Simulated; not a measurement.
# Atoms in SnGe

SnGe in the hexagonal space group P6₃mc, a = 4.268 Å and c = 7.027 Å. This is the relaxed structure, by LDA.

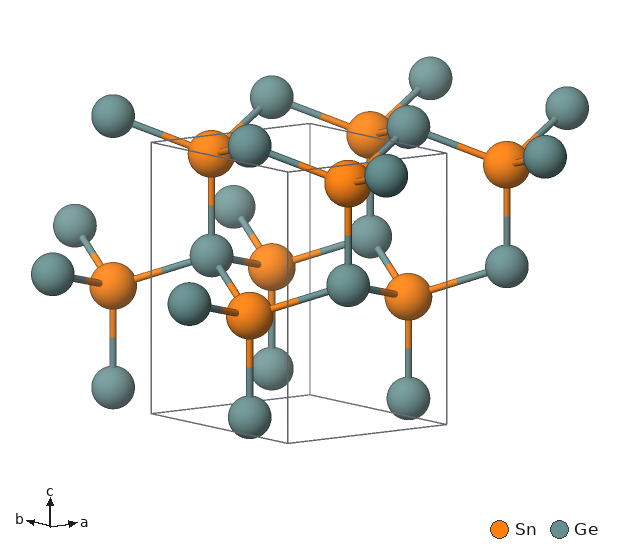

The frame is the conventional cell. Atoms beyond the cell are drawn where they complete the neighbours of those inside.

Around each Sn lie four Ge, at the corners of a tetrahedron, 2.62–2.63 Å away. The SnGe₄ tetrahedra share corners with one another. Each Ge is bound to four Sn. Taken together, the bonds run through the whole crystal in three dimensions.

The conventional cell holds 2 formula units in 110.8 Å³, which makes a density of 5.73 g/cm³. This arrangement was built for the calculation; it isn't taken from a measured crystal.

Measured cost: 7 s on 4 threads of AMD EPYC 9R45 (Zen 5), shared host (cell relaxation, LDA, SnGe, 4 atoms, k-mesh 12×12×6, cutoff 420 eV).
